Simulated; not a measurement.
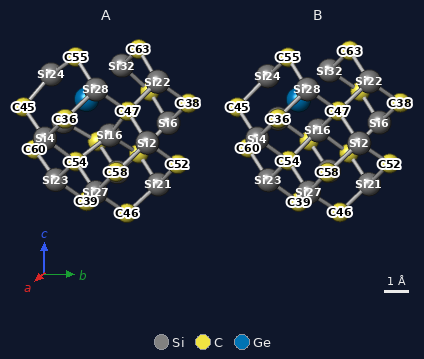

Two geometries of a defect cell of composition Si32C31Ge, drawn at one scale. One is the start of a relaxation, the other its converged end. A ball-and-stick model of the atoms within 4.2 Å of the atom that moves most (axes of the cell of the calculation (origin shifted)), seen slightly off an axis.

Computed with an electronic-structure code, DFT, PBEsol, PAW, plane waves. (plane-wave cutoff 420 eV; k-point mesh 1 × 1 × 1; mesh shifted by (0.25, 0.25, 0.25); no spin polarisation; atoms relaxed in a fixed cell; force threshold 0.03 eV/Å; at most 80 steps)

### Which geometry has the lower energy?

Structure A is the relaxed one. A Si atom moves most: 0.31 Å along [1 1 −1]. By element the largest moves are Si 0.31 Å, C 0.11 Å, Ge 0.02 Å. The lattice vectors keep their values. Near-neighbour distances that change, for instance: Si–Si 3.063 → 3.538 Å, Si–Si 3.097 → 3.533 Å, Ge–Si 1.851 → 2.164 Å, Ge–Si 1.873 → 2.168 Å. Bond angles that change, for instance: Si–C–Si 111.6° → 102.1°, Si–C–Si 111.1° → 102.1°, C–Si–C 106.5° → 115.4°. Over 4 geometry steps the energy falls by 6.669 eV per cell of the calculation. The largest force component goes from 7.9 to 0.017 eV/Å.

The PBEsol relaxation behind this (64 atoms in its input) needed 19 s (wall time) on 7 threads of Arm Neoverse V2. The host was shared, so the time is rough. The program was a development build.
